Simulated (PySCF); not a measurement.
Frequency calculation, with input and output: C₂H₅B

The run: frequency calculation of C₂H₅B. Method and program: RKS PBE0-D4/def2-SVP, density fitting (PySCF 2.14.0).

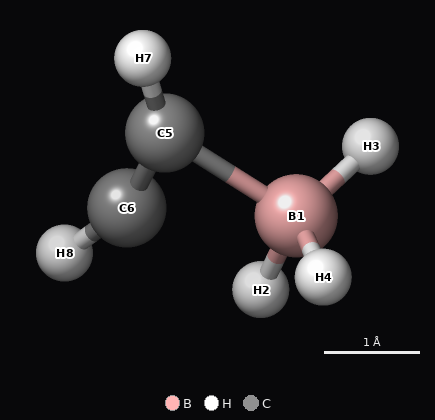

Fig. 1: The structure (ball-and-stick view, seen at a tilt; atoms are numbered from 1 in the order of the input). Bond lengths as drawn: B–C 1.67 Å, B–H 1.18 to 1.22 Å, C–C 1.25 Å and C–H 1.06 Å.

## Summary

- outcome: converged
- total energy: −2822.7949 eV
- hardware: 4 threads of Oxide Virtual Turin-like, 27 GiB of memory available, shared host
- wall time: 28 s (CPU time 1.7 min)
- peak memory: 0.94 GiB

## Input file
```python
import json, numpy as np
from pyscf import gto, scf, dft, mp, cc
EV, BOHR = 27.211386245988, 0.529177210903
mol = gto.M(atom="""
B -0.349800 -0.481300 -0.598700
H -0.465400 -1.156100 0.416000
H -1.438500 -0.187800 -0.948900
H 0.388700 -1.056400 -1.318200
C 0.418100 0.901900 -0.053100
C 0.307600 0.223700 0.996200
H 0.751700 1.796800 -0.511200
H 0.387600 -0.040700 2.018000
""", basis="def2-svp", charge=0, spin=0, max_memory=7225, verbose=0)
def mean_field(mol, dm=None):
    mf = dft.RKS(mol, xc="pbe0").density_fit()
    mf.conv_tol = 1e-9; mf.grids.level = 4
    mf.kernel(dm0=dm)
    if not mf.converged: mf = mf.newton().run(mf.mo_coeff, mf.mo_occ)
    assert mf.converged
    return mf
def d4(mol):
    from pyscf.dispersion.dftd4 import DFTD4Dispersion
    real = gto.M(atom=[(mol.atom_pure_symbol(i), mol.atom_coord(i)) for i in range(8)], unit='B', charge=mol.charge, spin=None, basis='def2-svp', verbose=0)
    r = DFTD4Dispersion(real, xc="pbe0", atm=True).get_dispersion(grad=True); return r["energy"], r["gradient"]
def energy_and_gradient(mol, dm=None):
    mf = mean_field(mol, dm); e, g = d4(mol)
    return mf, (mf.e_tot + e) * EV, (mf.nuc_grad_method().kernel()[:8] + g) * EV / BOHR
out = {}
from pyscf.hessian import thermo
mf = mean_field(mol); n = mol.natm; h = mf.Hessian().kernel(); x0 = mol.atom_coords()
for i in range(n):
    for a in range(3):
        g = []
        for s in (1, -1):
            x = x0.copy(); x[i, a] += s * 0.005; g.append(d4(mol.set_geom_(x, unit='B', inplace=False))[1])
        h[i, :, a, :] += (g[0] - g[1]) / 0.01
for i in range(n): h[i, i] -= h[i].sum(0)  # translational sum rule: the analytic Hessian lacks the grid's response
w = thermo.harmonic_analysis(mol, h, imaginary_freq=False)['freq_wavenumber']; r = w[w > 0] * 1.239842e-4; T = [298.15, 498.15, 698.15, 898.15]
print("Vibrations: " + " ".join(f"{a:.2f}" for a in w) + f" cm⁻¹, zero-point energy {r.sum() / 2:.6f} eV")
A = [r.sum() / 2 + 8.617333e-5 * t * np.log(1 - np.exp(-r / 8.617333e-5 / t)).sum() for t in T]
out.update(energy=(mf.e_tot + d4(mol)[0]) * EV, converged=True, hessian=(h.transpose(0, 2, 1, 3).reshape(3 * n, -1) * EV / BOHR**2).round(5).tolist(), temperatures=T, free_energy=A)
out['s2'] = mf.spin_square()[0]; out['nelec'] = mol.nelec
print(f"Total energy {out['energy']:.6f} eV, <S^2> {out['s2']:.4f}")
json.dump(out, open("out.json", "w"), default=float)
```

Command:
```bash
OMP_NUM_THREADS=4 python run.py
```

## Log
```
Vibrations: -741.43 198.90 475.07 585.05 658.55 690.01 720.26 842.46 879.27 964.63 981.15 1119.32 1888.11 2563.85 2722.94 2838.46 3568.56 3628.47 cm⁻¹, zero-point energy 1.569953 eV
Total energy -2822.794949 eV, <S^2> 0.0000
```

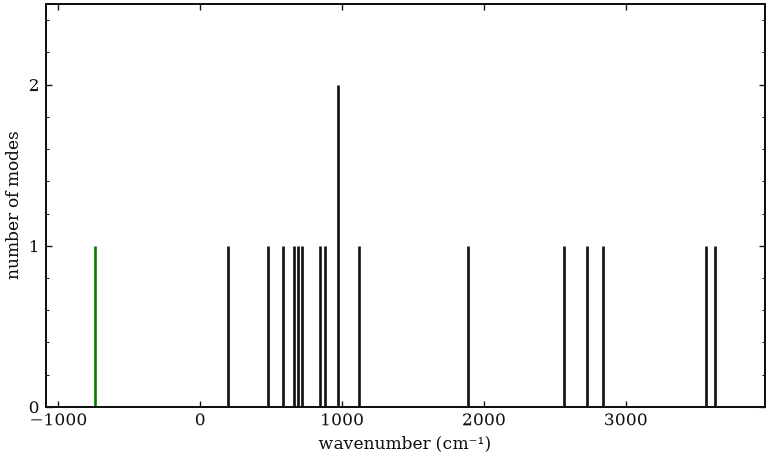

Fig. 2: Harmonic vibrational wavenumbers from the force constants; neighbouring modes closer than 20 cm⁻¹ are counted in one stick, and imaginary ones are drawn at negative wavenumbers. 18 modes from 741i to 3628 cm⁻¹, 1 imaginary beyond 8i (741i cm⁻¹): a first-order saddle point, if the geometry is stationary.
